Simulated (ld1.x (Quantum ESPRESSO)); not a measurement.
**Pseudopotential generation for zinc: TM, PBE**

Task: generate the file, and judge it by its errors in other configurations, its logarithmic derivatives, its ghosts and its cutoff.

Program: ld1.x (Quantum ESPRESSO) 7.5. Reference atom: PBE, scalar-relativistic, spherical and spin-unpolarised. All values are calculated.

## 1. The design

The settings as typed:

```
element                        : zinc (Zn, Z = 30)
type                           : norm-conserving Troullier–Martins (Kleinman–Bylander form)
frozen core                    : [Ne]
valence charge                 : 20
reference configuration        : 3s2 3p6 3d10 4s2 4p0
partial waves                  : 3s (bound): rc 1.10 bohr; 3p (bound): rc 0.85 bohr; 3d (bound): rc 0.65 bohr
occupied shells without a wave : 4s
local potential                : all-electron potential smoothed inside 0.90 bohr (lloc = -2)
core correction                : not asked for
```

## 2. Generation

Input file Zn.in:

```
 &input
   title='Zn', zed=30., rel=1, dft='PBE', iswitch=3,
   config='[Ar] 3d10 4s2 4p0',
   nld=3, rlderiv=1.20, eminld=-11.0, emaxld=5.0, deld=0.04
 /
 &inputp
   pseudotype=2, tm=.true., lloc=-2, rcloc=0.90,
   nlcc=.false.,
   file_pseudopw='Zn.UPF', file_wfcaegen='ae.wfc', file_wfcncgen='nc.wfc', file_beta='beta', file_chi='chi'
 /
3
3S  1  0   2.00   0.00  1.10  1.10  0.0
3P  2  1   6.00   0.00  0.85  0.85  0.0
3D  3  2  10.00   0.00  0.65  0.65  0.0
 &test
   configts(1)='3s2 3p6 3d10 4s2 4p0'
 /
```

Launch:

```
$ ld1.x < Zn.in > Zn.out
```

What the program wrote to Zn.out (without the banner and most projector matrices):

```text
     Program LD1 v.7.5
     --------------------------- All-electron run ----------------------------

     Zn
     scalar relativistic calculation

     atomic number is 30.00
     dft =PBE   lsd =0 sic =0 latt =0  beta=0.20 tr2=1.0E-14
     Exchange-correlation= PBE
                           (   1   4   3   4   0   0   0)
     mesh =1201 r(mesh) =  99.36527 a.u. xmin = -7.00 dx = 0.01250
     1 Ry =  13.60569312 eV, c = 137.03599908

     n l     nl                  e(Ry)          e(Ha)          e(eV)
     1 0     1S 1( 2.00)      -700.1289      -350.0645     -9525.7391
     2 0     2S 1( 2.00)       -85.1358       -42.5679     -1158.3320
     2 1     2P 1( 6.00)       -73.7947       -36.8974     -1004.0284
     3 0     3S 1( 2.00)        -9.4984        -4.7492      -129.2320
     3 1     3P 1( 6.00)        -6.1299        -3.0650       -83.4022
     3 2     3D 1(10.00)        -0.7453        -0.3726       -10.1401
     4 0     4S 1( 2.00)        -0.4394        -0.2197        -5.9784
     4 1     4P 1( 0.00)        -0.0820        -0.0410        -1.1157

     final scf error:  2.0E-15 reached in  27 iterations

     Etot =   -3592.040867 Ry,   -1796.020433 Ha,  -48872.205716 eV

     Ekin =    3649.231452 Ry,    1824.615726 Ha,   49650.323265 eV
     Encl =   -8655.752198 Ry,   -4327.876099 Ha, -117767.508157 eV
     Eh   =    1557.506062 Ry,     778.753031 Ha,   21190.949512 eV
     Exc  =    -143.026182 Ry,     -71.513091 Ha,   -1945.970336 eV

     normalization and overlap integrals

     s(1S/1S) =  1.000000  <r> =   0.0503  <r2> =    0.0034  r(max) =   0.0329
     s(2S/2S) =  1.000000  <r> =   0.2262  <r2> =    0.0604  r(max) =   0.1894
     s(2P/2P) =  1.000000  <r> =   0.1983  <r2> =    0.0482  r(max) =   0.1513
     s(3S/3S) =  1.000000  <r> =   0.6810  <r2> =    0.5360  r(max) =   0.5908
     s(3P/3P) =  1.000000  <r> =   0.7133  <r2> =    0.6015  r(max) =   0.5908
     s(3D/3D) =  1.000000  <r> =   0.9115  <r2> =    1.1324  r(max) =   0.5691
     s(4S/4S) =  1.000000  <r> =   2.6547  <r2> =    8.2934  r(max) =   2.0882
     s(4P/4P) =  1.000000  <r> =   4.3426  <r2> =   23.2889  r(max) =   3.0765

     ------------------------ End of All-electron run ------------------------

     --------------------- Generating NC pseudopotential ---------------------

      Generating local potential from pseudized AE potential:
      Matching radius rcloc =   0.9000
      Enforcing V''(0)=0 (lloc=-2)

      Local pseudo, rcloc= 0.904 Estimated cut-off energy=    38.81 Ry

      Wfc   3S  rcut= 1.104  Using Troullier-Martins method

      Wfc   3P  rcut= 0.860  Using Troullier-Martins method

      Wfc   3D  rcut= 0.653  Using Troullier-Martins method

     ------------------- End of pseudopotential generation -------------------

     [... the all-electron block is printed once more ...]


     Computing logarithmic derivative in   1.19730
     Computing logarithmic derivative in   1.19730
     Computing the partial wave expansion
     R is outside the sphere for l=    0 j= 0.00
     R is outside the sphere for l=    1 j= 0.00
     R is outside the sphere for l=    2 j= 0.00

     ---------------------- Testing the pseudopotential ----------------------

     Zn
     scalar relativistic calculation

     atomic number is 30.00   valence charge is 20.00
     dft =PBE   lsd =0 sic =0 latt =0  beta=0.20 tr2=1.0E-14
     mesh =1201 r(mesh) =  99.36527 xmin = -7.00 dx = 0.01250

     n l     nl             e AE (Ry)        e PS (Ry)    De AE-PS (Ry)
     1 0     3S   1( 2.00)       -9.49837       -9.49837       -0.00001
     2 1     3P   1( 6.00)       -6.12995       -6.13007        0.00012
     3 2     3D   1(10.00)       -0.74529       -0.74508       -0.00021
     2 0     4S   1( 2.00)       -0.43941       -0.42007       -0.01933  !
     3 1     4P   1( 0.00)       -0.08200       -0.08170       -0.00030

     eps = 1.6E-15  iter = 16

     Etot =   -3592.040867 Ry,   -1796.020433 Ha,  -48872.205716 eV
     Etotps =  -453.241864 Ry,    -226.620932 Ha,   -6166.669707 eV

     Ekin =     289.077735 Ry,     144.538867 Ha,    3933.102950 eV
     Encl =    -979.179204 Ry,    -489.589602 Ha,  -13322.411768 eV
     Ehrt =     401.839794 Ry,     200.919897 Ha,    5467.308919 eV
     Ecxc =     -41.537576 Ry,     -20.768788 Ha,    -565.147514 eV
     Epseu=    -123.442612 Ry,     -61.721306 Ha,   -1679.522294 eV

     ---------------------- End of pseudopotential test ----------------------
```

Wall time 1.9 s (1 thread of Neoverse-V2, shared host). This counts the later configuration tests of the new file too.

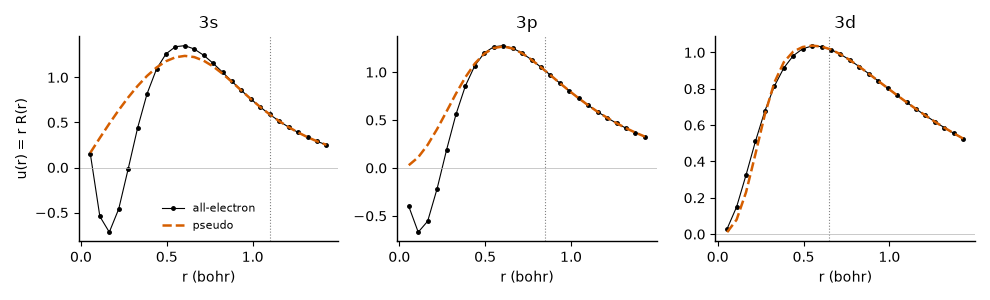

All-electron and pseudo partial waves (3s, 3p, 3d), with the matching radii dotted. The curves join 26 sampled radii, too few to resolve the innermost nodes.

## 3. Configuration tests

Input file Zn.test.in:

```
 &input
   title='Zn', zed=30., rel=1, dft='PBE', iswitch=2,
   config='[Ar] 3d10 4s2 4p0'
 /
 &test
   file_pseudo='Zn.UPF', nconf=8,
   configts(1)='3s2 3p6 3d10 4s2 4p0',
   configts(2)='3s2 3p6 3d10 4s1 4p0',
   configts(3)='3s2 3p6 3d10 4s0 4p0',
   configts(4)='3s2 3p6 3d9 4s0 4p0',
   configts(5)='3s2 3p6 3d8 4s0 4p0',
   configts(6)='3s2 3p6 3d10 4s1.5 4p0',
   configts(7)='3s2 3p6 3d9 4s2 4p0',
   configts(8)='3s2 3p5 3d10 4s2 4p0'
 /
```

Launch:

```
$ ld1.x < Zn.test.in > Zn.test.out
```

Zn.test.out, the pseudopotential blocks:

```text
     ---------------------- Testing the pseudopotential ----------------------

     Zn
     scalar relativistic calculation

     atomic number is 30.00   valence charge is 20.00
     dft =PBE   lsd =0 sic =0 latt =0  beta=0.20 tr2=1.0E-14
     mesh =1201 r(mesh) =  99.36527 xmin = -7.00 dx = 0.01250

     n l     nl             e AE (Ry)        e PS (Ry)    De AE-PS (Ry)
     1 0     3S   1( 2.00)       -9.49837       -9.49837       -0.00001
     2 1     3P   1( 6.00)       -6.12995       -6.13007        0.00012
     3 2     3D   1(10.00)       -0.74529       -0.74508       -0.00021
     2 0     4S   1( 2.00)       -0.43941       -0.42007       -0.01933  !
     3 1     4P   1( 0.00)       -0.08200       -0.08170       -0.00030

     eps = 6.7E-15  iter = 24

     Etot =   -3592.040867 Ry,   -1796.020433 Ha,  -48872.205716 eV
     Etotps =  -453.241863 Ry,    -226.620932 Ha,   -6166.669699 eV

     Ekin =     289.077736 Ry,     144.538868 Ha,    3933.102959 eV
     Encl =    -979.179204 Ry,    -489.589602 Ha,  -13322.411765 eV
     Ehrt =     401.839794 Ry,     200.919897 Ha,    5467.308916 eV
     Ecxc =     -41.537576 Ry,     -20.768788 Ha,    -565.147514 eV
     Epseu=    -123.442612 Ry,     -61.721306 Ha,   -1679.522294 eV

     ---------------------- End of pseudopotential test ----------------------

     ---------------------- Testing the pseudopotential ----------------------

     Zn
     scalar relativistic calculation

     atomic number is 30.00   valence charge is 20.00
     dft =PBE   lsd =0 sic =0 latt =0  beta=0.20 tr2=1.0E-14
     mesh =1201 r(mesh) =  99.36527 xmin = -7.00 dx = 0.01250

     n l     nl             e AE (Ry)        e PS (Ry)    De AE-PS (Ry)
     1 0     3S   1( 2.00)      -10.20896      -10.19387       -0.01508  !
     2 1     3P   1( 6.00)       -6.84159       -6.82724       -0.01434  !
     3 2     3D   1(10.00)       -1.45234       -1.43867       -0.01367  !
     2 0     4S   1( 1.00)       -1.02881       -0.99620       -0.03261  !
     3 1     4P   1( 0.00)       -0.57164       -0.56528       -0.00636  !

     eps = 9.7E-15  iter = 13

     Etot =   -3591.314101 Ry,   -1795.657050 Ha,  -48862.317563 eV
     Etotps =  -452.540905 Ry,    -226.270453 Ha,   -6157.132685 eV
     dEtot_ae =       0.726766 Ry
     dEtot_ps =       0.700958 Ry,   Delta E=       0.025808 Ry

     Ekin =     289.905224 Ry,     144.952612 Ha,    3944.361511 eV
     Encl =    -965.408191 Ry,    -482.704096 Ha,  -13135.047587 eV
     Ehrt =     388.350813 Ry,     194.175407 Ha,    5283.781992 eV
     Ecxc =     -41.147297 Ry,     -20.573648 Ha,    -559.837495 eV
     Epseu=    -124.241455 Ry,     -62.120727 Ha,   -1690.391106 eV

     ---------------------- End of pseudopotential test ----------------------

     ---------------------- Testing the pseudopotential ----------------------

     Zn
     scalar relativistic calculation

     atomic number is 30.00   valence charge is 20.00
     dft =PBE   lsd =0 sic =0 latt =0  beta=0.20 tr2=1.0E-14
     mesh =1201 r(mesh) =  99.36527 xmin = -7.00 dx = 0.01250

     n l     nl             e AE (Ry)        e PS (Ry)    De AE-PS (Ry)
     1 0     3S   1( 2.00)      -11.03312      -11.00093       -0.03218  !
     2 1     3P   1( 6.00)       -7.66650       -7.63597       -0.03053  !
     3 2     3D   1(10.00)       -2.26787       -2.23954       -0.02834  !
     2 0     4S   1( 0.00)       -1.69262       -1.64517       -0.04744  !
     3 1     4P   1( 0.00)       -1.15083       -1.13662       -0.01421  !

     eps = 9.8E-15  iter = 16

     Etot =   -3589.958585 Ry,   -1794.979293 Ha,  -48843.874834 eV
     Etotps =  -451.225068 Ry,    -225.612534 Ha,   -6139.229809 eV
     dEtot_ae =       2.082281 Ry
     dEtot_ps =       2.016795 Ry,   Delta E=       0.065487 Ry

     Ekin =     291.002133 Ry,     145.501067 Ha,    3959.285724 eV
     Encl =    -949.441990 Ry,    -474.720995 Ha,  -12917.816351 eV
     Ehrt =     373.437412 Ry,     186.718706 Ha,    5080.874824 eV
     Ecxc =     -40.739234 Ry,     -20.369617 Ha,    -554.285521 eV
     Epseu=    -125.483389 Ry,     -62.741695 Ha,   -1707.288484 eV

     ---------------------- End of pseudopotential test ----------------------

     ---------------------- Testing the pseudopotential ----------------------

     Zn
     scalar relativistic calculation

     atomic number is 30.00   valence charge is 20.00
     dft =PBE   lsd =0 sic =0 latt =0  beta=0.20 tr2=1.0E-14
     mesh =1201 r(mesh) =  99.36527 xmin = -7.00 dx = 0.01250

     n l     nl             e AE (Ry)        e PS (Ry)    De AE-PS (Ry)
     1 0     3S   1( 2.00)      -12.57409      -12.54365       -0.03044  !
     2 1     3P   1( 6.00)       -9.19206       -9.15992       -0.03214  !
     3 2     3D   1( 9.00)       -3.72772       -3.69631       -0.03140  !
     2 0     4S   1( 0.00)       -2.61361       -2.54923       -0.06438  !
     3 1     4P   1( 0.00)       -1.95828       -1.94021       -0.01807  !

     eps = 2.9E-15  iter = 19

     Etot =   -3586.979404 Ry,   -1793.489702 Ha,  -48803.341013 eV
     Etotps =  -448.275697 Ry,    -224.137848 Ha,   -6099.101565 eV
     dEtot_ae =       5.061462 Ry
     dEtot_ps =       4.966166 Ry,   Delta E=       0.095296 Ry

     Ekin =     285.013102 Ry,     142.506551 Ha,    3877.800799 eV
     Encl =    -917.590711 Ry,    -458.795355 Ha,  -12484.457622 eV
     Ehrt =     346.946267 Ry,     173.473133 Ha,    4720.444433 eV
     Ecxc =     -39.327872 Ry,     -19.663936 Ha,    -535.082957 eV
     Epseu=    -123.316482 Ry,     -61.658241 Ha,   -1677.806217 eV

     ---------------------- End of pseudopotential test ----------------------

     ---------------------- Testing the pseudopotential ----------------------

     Zn
     scalar relativistic calculation

     atomic number is 30.00   valence charge is 20.00
     dft =PBE   lsd =0 sic =0 latt =0  beta=0.20 tr2=1.0E-14
     mesh =1201 r(mesh) =  99.36527 xmin = -7.00 dx = 0.01250

     n l     nl             e AE (Ry)        e PS (Ry)    De AE-PS (Ry)
     1 0     3S   1( 2.00)      -14.31628      -14.29364       -0.02264  !
     2 1     3P   1( 6.00)      -10.91508      -10.88399       -0.03108  !
     3 2     3D   1( 8.00)       -5.39104       -5.35845       -0.03259  !
     2 0     4S   1( 0.00)       -3.64200       -3.55798       -0.08402  !
     3 1     4P   1( 0.00)       -2.88474       -2.86330       -0.02144  !

     eps = 3.5E-15  iter = 21

     Etot =   -3582.436132 Ry,   -1791.218066 Ha,  -48741.526649 eV
     Etotps =  -443.764125 Ry,    -221.882063 Ha,   -6037.718508 eV
     dEtot_ae =       9.604734 Ry
     dEtot_ps =       9.477738 Ry,   Delta E=       0.126997 Ry

     Ekin =     276.150789 Ry,     138.075395 Ha,    3757.222892 eV
     Encl =    -881.126953 Ry,    -440.563477 Ha,  -11988.342930 eV
     Ehrt =     318.461079 Ry,     159.230540 Ha,    4332.883713 eV
     Ecxc =     -37.635882 Ry,     -18.817941 Ha,    -512.062266 eV
     Epseu=    -119.613158 Ry,     -59.806579 Ha,   -1627.419917 eV

     ---------------------- End of pseudopotential test ----------------------

     ---------------------- Testing the pseudopotential ----------------------

     Zn
     scalar relativistic calculation

     atomic number is 30.00   valence charge is 20.00
     dft =PBE   lsd =0 sic =0 latt =0  beta=0.20 tr2=1.0E-14
     mesh =1201 r(mesh) =  99.36527 xmin = -7.00 dx = 0.01250

     n l     nl             e AE (Ry)        e PS (Ry)    De AE-PS (Ry)
     1 0     3S   1( 2.00)       -9.83764       -9.83028       -0.00736  !
     2 1     3P   1( 6.00)       -6.46974       -6.46277       -0.00697  !
     3 2     3D   1(10.00)       -1.08333       -1.07646       -0.00687  !
     2 0     4S   1( 1.50)       -0.72323       -0.69739       -0.02584  !
     3 1     4P   1( 0.00)       -0.31180       -0.30874       -0.00306

     eps = 7.7E-15  iter = 17

     Etot =   -3591.751244 Ry,   -1795.875622 Ha,  -48868.265197 eV
     Etotps =  -452.963500 Ry,    -226.481750 Ha,   -6162.882375 eV
     dEtot_ae =       0.289623 Ry
     dEtot_ps =       0.278363 Ry,   Delta E=       0.011260 Ry

     Ekin =     289.451502 Ry,     144.725751 Ha,    3938.188306 eV
     Encl =    -972.604282 Ry,    -486.302141 Ha,  -13232.955394 eV
     Ehrt =     395.321787 Ry,     197.660893 Ha,    5378.626917 eV
     Ecxc =     -41.347288 Ry,     -20.673644 Ha,    -562.558515 eV
     Epseu=    -123.785218 Ry,     -61.892609 Ha,   -1684.183688 eV

     ---------------------- End of pseudopotential test ----------------------

     ---------------------- Testing the pseudopotential ----------------------

     Zn
     scalar relativistic calculation

     atomic number is 30.00   valence charge is 20.00
     dft =PBE   lsd =0 sic =0 latt =0  beta=0.20 tr2=1.0E-14
     mesh =1201 r(mesh) =  99.36527 xmin = -7.00 dx = 0.01250

     n l     nl             e AE (Ry)        e PS (Ry)    De AE-PS (Ry)
     1 0     3S   1( 2.00)      -10.75763      -10.76306        0.00543  !
     2 1     3P   1( 6.00)       -7.37658       -7.37906        0.00248
     3 2     3D   1( 9.00)       -1.93404       -1.93412        0.00009
     2 0     4S   1( 2.00)       -1.16804       -1.13524       -0.03280  !
     3 1     4P   1( 0.00)       -0.65977       -0.65723       -0.00254

     eps = 3.6E-15  iter = 23

     Etot =   -3590.725187 Ry,   -1795.362593 Ha,  -48854.304978 eV
     Etotps =  -451.926466 Ry,    -225.963233 Ha,   -6148.772814 eV
     dEtot_ae =       1.315680 Ry
     dEtot_ps =       1.315397 Ry,   Delta E=       0.000283 Ry

     Ekin =     283.647472 Ry,     141.823736 Ha,    3859.220459 eV
     Encl =    -953.011518 Ry,    -476.505759 Ha,  -12966.382257 eV
     Ehrt =     378.736282 Ry,     189.368141 Ha,    5152.969633 eV
     Ecxc =     -40.340173 Ry,     -20.170087 Ha,    -548.856018 eV
     Epseu=    -120.958529 Ry,     -60.479265 Ha,   -1645.724631 eV

     ---------------------- End of pseudopotential test ----------------------

     ---------------------- Testing the pseudopotential ----------------------

     Zn
     scalar relativistic calculation

     atomic number is 30.00   valence charge is 20.00
     dft =PBE   lsd =0 sic =0 latt =0  beta=0.20 tr2=1.0E-14
     mesh =1201 r(mesh) =  99.36527 xmin = -7.00 dx = 0.01250

     n l     nl             e AE (Ry)        e PS (Ry)    De AE-PS (Ry)
     1 0     3S   1( 2.00)      -10.83255      -10.83161       -0.00094
     2 1     3P   1( 5.00)       -7.45107       -7.44804       -0.00303
     3 2     3D   1(10.00)       -1.99155       -1.99382        0.00227
     2 0     4S   1( 2.00)       -1.17481       -1.14087       -0.03394  !
     3 1     4P   1( 0.00)       -0.66241       -0.65970       -0.00271

     eps = 3.6E-15  iter = 24

     Etot =   -3585.276624 Ry,   -1792.638312 Ha,  -48780.173503 eV
     Etotps =  -446.476823 Ry,    -223.238412 Ha,   -6074.626647 eV
     dEtot_ae =       6.764243 Ry
     dEtot_ps =       6.765040 Ry,   Delta E=      -0.000797 Ry

     Ekin =     297.009953 Ry,     148.504976 Ha,    4041.026272 eV
     Encl =    -951.278891 Ry,    -475.639446 Ha,  -12942.808669 eV
     Ehrt =     377.599919 Ry,     188.799960 Ha,    5137.508624 eV
     Ecxc =     -40.199675 Ry,     -20.099838 Ha,    -546.944442 eV
     Epseu=    -129.608129 Ry,     -64.804065 Ha,   -1763.408431 eV

     ---------------------- End of pseudopotential test ----------------------
```

Excitation and ionisation energies from 3s2 3p6 3d10 4s2 4p0, with the error of the potential. The frozen-core shift comes from a second all-electron run, not shown, with the core orbitals held at their reference shape; it is that run's ΔE less the relaxed one.

| valence configuration | charge | ΔE all-electron (eV) | error AE − PS (meV) | frozen-core shift (meV) |
| --- | --- | --- | --- | --- |
| 3s2 3p6 3d10 4s1 4p0 | +1 | 9.888 | +351 | +1.3 |
| 3s2 3p6 3d10 4s0 4p0 | +2 | 28.331 | +891 | +3.5 |
| 3s2 3p6 3d9 4s0 4p0 | +3 | 68.865 | +1297 | -0.1 |
| 3s2 3p6 3d8 4s0 4p0 | +4 | 130.679 | +1728 | -4.6 |
| 3s2 3p6 3d10 4s1.5 4p0 | +0.5 | 3.941 | +153 | +0.5 |
| 3s2 3p6 3d9 4s2 4p0 | +1 | 17.901 | +3.9 | -4.0 |
| 3s2 3p5 3d10 4s2 4p0 | +1 | 92.032 | -11 | +27 |

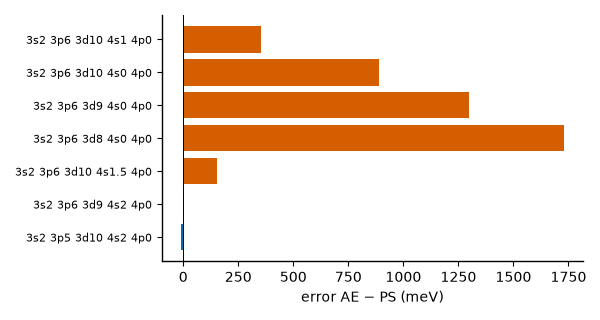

Error of the potential in each test configuration.

## 4. Logarithmic derivatives

Taken from the files of the generation run. The phase is arctan(r·u′/u) with u = r·R, unwrapped, with energies in Ry. A pole is an energy at which the radial function vanishes at the test radius. The pseudo phase is shifted by a multiple of π to meet the all-electron one at the reference energy. Levels narrower than the energy grid can be missing from the poles. The last column is the largest difference on the grid between −1 and +1 Ry.

| channel | radius (bohr) | reference (Ry) | poles AE | poles PS | window around the reference with phases within 0.05 rad (Ry) | largest difference near zero (rad) |
| --- | --- | --- | --- | --- | --- | --- |
| s | 1.20 | -9.50 | -8.18 | -8.17 | below 2.2 | 0.033 |
| p | 1.20 | -6.13 | -4.52 | -4.52 | the whole range | 0.001 |
| d | 1.20 | -0.75 | 1.33 | 1.35 | the whole range | 0.002 |

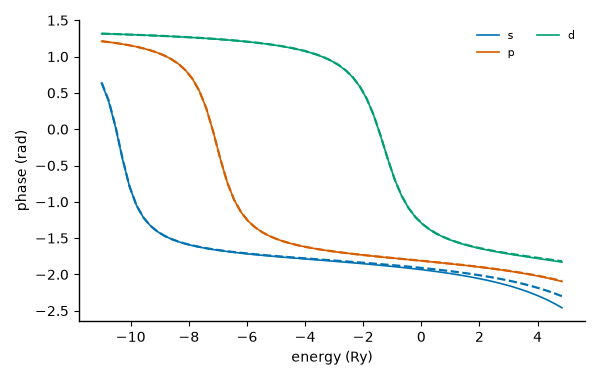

All-electron (solid) and pseudo (dashed) phases against energy.

## 5. Plane-wave convergence, by spherical Bessel functions

This step uses the generator's waves and projectors in a separate script. Basis: spherical Bessel functions vanishing at 20 bohr, q² up to the cutoff; potential fixed at the reference.

All-electron valence levels (Ry): 3s -9.4984, 4s -0.4394, 3p -6.1300, 4p -0.0820, 3d -0.7453. The lowest levels of each channel (Ry) by cutoff; the last column sums, over occupied levels, occupation times the distance from the level at 400 Ry. A positive value at high cutoff is not a bound level.

| cutoff (Ry) | s #1 | s #2 | p #1 | p #2 | d #1 | f #1 | Σ f·Δε (mRy) |
| --- | --- | --- | --- | --- | --- | --- | --- |
| 8 | -7.4207 | -0.2767 | -1.2808 | 0.0048 | 0.0655 | 0.1145 | 41631.0 |
| 15 | -8.9764 | -0.3779 | -2.8034 | -0.0199 | 0.0654 | 0.1145 | 29180.5 |
| 25 | -9.4191 | -0.4120 | -4.3300 | -0.0445 | 0.0653 | 0.1145 | 19065.5 |
| 40 | -9.4402 | -0.4139 | -5.5070 | -0.0669 | 0.0651 | 0.1145 | 11956.0 |
| 55 | -9.4729 | -0.4175 | -5.9666 | -0.0774 | 0.0649 | 0.1145 | 9124.0 |
| 90 | -9.4963 | -0.4198 | -6.1254 | -0.0816 | 0.0643 | 0.1145 | 8113.9 |
| 120 | -9.4969 | -0.4199 | -6.1270 | -0.0816 | 0.0618 | 0.1145 | 8077.6 |
| 180 | -9.4984 | -0.4201 | -6.1298 | -0.0817 | -0.2694 | 0.1145 | 4745.5 |
| 260 | -9.4985 | -0.4201 | -6.1301 | -0.0817 | -0.6418 | 0.1145 | 1019.7 |
| 400 | -9.4985 | -0.4201 | -6.1302 | -0.0817 | -0.7437 | 0.1145 | 0.0 |

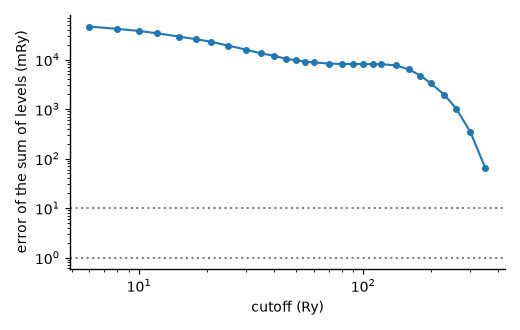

Occupation-weighted error of the valence levels against the cutoff; the dotted lines mark 10 and 1 mRy.

The sum stays within 10 mRy only somewhere over 300 Ry and within 1 mRy only somewhere over 300 Ry. The sum leaves out empty levels, which can need more. Ghost test: no level below the all-electron spectrum of its channel (s, p, d, f tested).

## 6. Results

| quantity | value |
| --- | --- |
| cutoffs for 10 and 1 mRy, occupied levels | over 300 Ry and over 300 Ry |
| bound ghosts | none found |
| largest miss of a reference level | 263 meV (4s) |
| largest test error (AE − PS) | +1728 meV, for 3s2 3p6 3d8 4s0 4p0 |
| largest phase difference near zero energy, channels read | 0.033 rad |

Already in the reference configuration the 4s level is off by 263 meV; it has no partial wave or projector of its own. The worst unpolarised test, 3s2 3p6 3d8 4s0 4p0, is off by 1728 meV on 130.7 eV; by total energies transferability rates as poor. That test lies far up in energy; among those under 40 eV, nearer to bonding, the largest error is 891 meV. Freezing the core alone would shift it much less, so the error comes from the pseudisation. It counts as very hard, with over 300 Ry needed at the looser tolerance. The slowest occupied level is 3d: taken alone it needs over 300 Ry to come within 1 mRy, against 160 Ry for 3p. It is free of bound ghosts as far as tested. Of the channels read, s scatters worst near zero energy, by up to 0.03 rad. These are tests on the free atom; a crystal test is still owed.
